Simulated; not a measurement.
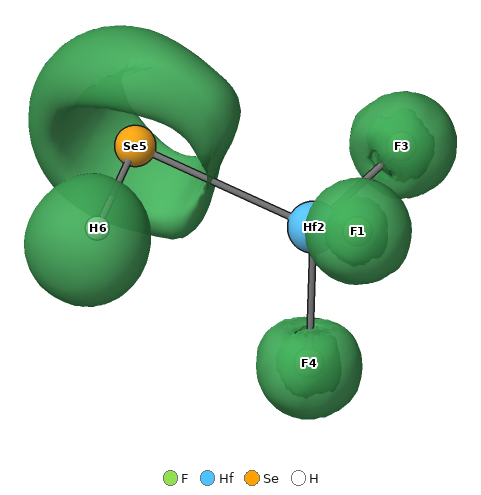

F$_{3}$HHfSe (SMILES [F][Hf]([F])([F])[SeH]). Isosurface of the ELF at 0.8 (green), seen at a tilt. Core shells and regions of very low density are left out.

Geometry: PBE0-D4/def2-TZVP; core potentials replace the inner electrons of Hf.

Method: RKS PBE0-D4/def2-TZVPP.

| atom | x (Å) | y (Å) | z (Å) |
| --- | --- | --- | --- |
| F | -0.8066 | -1.3697 | 1.2968 |
| Hf | 0.3224 | -0.5004 | 0.0493 |
| F | 2.1437 | -0.7799 | 0.4711 |
| F | -0.0949 | -1.1819 | -1.6676 |
| Se | -0.0813 | 2.0448 | 0.1123 |
| H | -1.4833 | 1.7871 | -0.2619 |

> Where are the electrons localised?

The surface consists of one region around a hydrogen nucleus, three regions wrapped around F (the valence shell of each) and one region wrapped around Se (its valence shell).

Values along some short contacts:
Hf–F (1.89 Å): the ELF peaks at about 0.85 in the valence shell of F, 0.5 Å from its nucleus, and drops to about 0.25 between the two atoms. Hf–Se (2.58 Å): the ELF peaks at about 0.80 in the valence shell of Se, 1.1 Å from its nucleus, and is about 0.60 at the midpoint.

Time and hardware: the PBE0-D4/def2-TZVPP single point behind this (6 atoms in its input) took 2.4 s of wall time on 4 threads of Arm Neoverse V2. The command was `dft run in.yaml --threads 4 --pin off --events-out ev --progress --plain --max-ram 10444MiB`. The host was shared, so the time is rough. The program was a development build.
